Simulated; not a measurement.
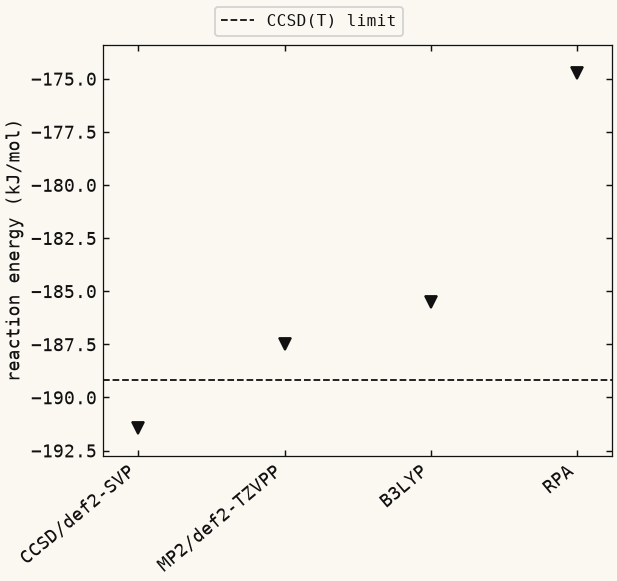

Electronic reaction energy of CH₄FNSe (NC(F)[SeH]) + InH₃ ([InH3]) → InH₃Se ([SeH][InH2]) + CH₄FN (NCF) (SMILES in brackets) at several levels (functionals in def2-TZVPP unless a basis is named), isolated molecules at PBE0-D4 triple-zeta geometries, minima by their frequencies, no zero-point or thermal terms. The line is frozen-core CCSD(T) at the basis limit (MP2 extrapolated from triple and quadruple zeta, plus CCSD(T) less MP2 in a smaller set). RPA holds a correlation term that converges slowly with the basis, so part of the distance to the limit is basis error. The distance of CCSD/def2-SVP and MP2/def2-TZVPP to the limit includes basis error. Core potentials past Kr. The limit lies 7.4 kJ/mol from CCSD(T)/def2-TZVPP, so the line itself is uncertain by a part of that.

What range do the values span, the line included?

From −191.4 kJ/mol (CCSD/def2-SVP) to −174.7 kJ/mol (RPA).

What do zero-point energy and temperature add?

Zero-point change 16.5 kJ/mol; at 298.15 K and 1 bar the CCSD(T) limit plus thermal terms gives an enthalpy of reaction of −174.1 and a free energy of −179.0 kJ/mol (harmonic PBE0-D4 modes, ideal gas).

Known limits of this run: no scalar relativity up to krypton; outer-core shells are correlated without core-valence functions, which makes the correlated values less sure; spin-orbit coupling is left out, and with In it can shift these values.
